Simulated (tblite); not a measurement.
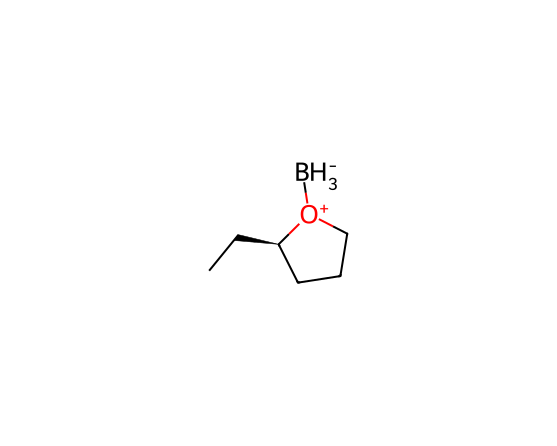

Source: calculation with tblite.

A structural formula.

### Write the SMILES.

[BH3-][O+]1CCC[C@H]1CC

### Give the formula, hydrogens included.

C6H15BO.

### An optimisation with GFN2-xTB gave a structure of which point group?

C1.

The GFN2-xTB harmonic vibrations run behind this (23 atoms in its input) took 0.85 s of wall time on one thread of Arm Neoverse V1, with a peak memory of 0.18 GiB. The host was shared, so the time is rough.
